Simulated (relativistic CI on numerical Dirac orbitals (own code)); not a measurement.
**Relativistic CI calculation for Cf²⁺**

- system: Cf²⁺.
- method: Dirac-Coulomb-Breit CI, KLI orbitals optimised for each configuration, model QED (radiative potential, 1s self-energy scaled to tabulated hydrogen-like ionisation energies), multiplet model of core-to-valence dipole absorption in a parametric crystal field (relativistic CI on numerical Dirac orbitals, in-house)

### The input
```
atom Cf  Z=98  charge=2  electrons=96
nucleus A=251  rms_radius_fm=5.8435
hamiltonian dirac-coulomb  breit=on  qed=on  c_scale=1
orbitals kli  potential=per-configuration
slater_scale 1
correlation none
mixing on
configurations
  [Rn] 5f10
  [Kr] 4d9 4f14 5s2 5p6 5d10 5f11 6s2 6p6
end
absorption N4,5 T=300 lorentz=3 gauss=0.5
crystal_field Oh B40=3830 B60=710
```

Hardware: 1 CPU thread, shared host.

The program writes its results to a structured record and prints no log; tables and figures of this report are taken from that record.

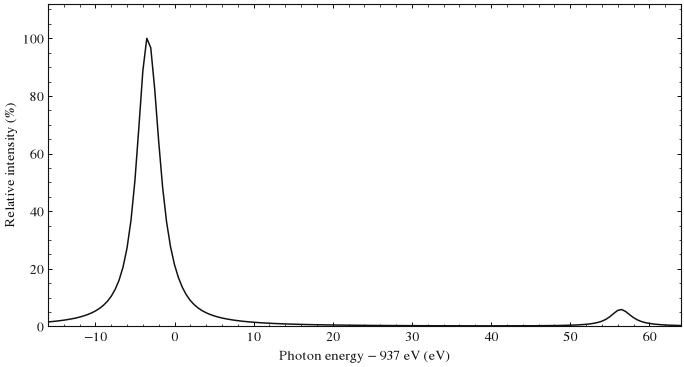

**Figure 1.** N₄,₅ X-ray absorption of Cf²⁺, [Rn] 5f¹⁰, in a field of Oh symmetry with B40 = 3,830, B60 = 710 cm⁻¹ (Wybourne parameters). Multiplet model: relativistic Dirac–Coulomb–Breit theory, one configuration a step, Slater integrals scaled by 1, 300 K, Voigt broadening (Lorentzian 3 eV, Gaussian 0.5 eV full widths), computed with a radial Dirac CI code. The main maxima lie at 933.6 eV (100), heights in % of the largest; the centroid is at 936.9 eV. The lower edge holds 0.95 of the intensity (branching ratio, edges parted at 966 eV), and the core spin-orbit splitting of the orbitals is 60.1 eV. The ground state has S = 1.85.

### Key numbers

```tsv
quantity	value
outcome	converged
CPU time	19 s
```

### Remarks

Limits: free-ion energies, so absolute edge positions are off by a few eV from solids.
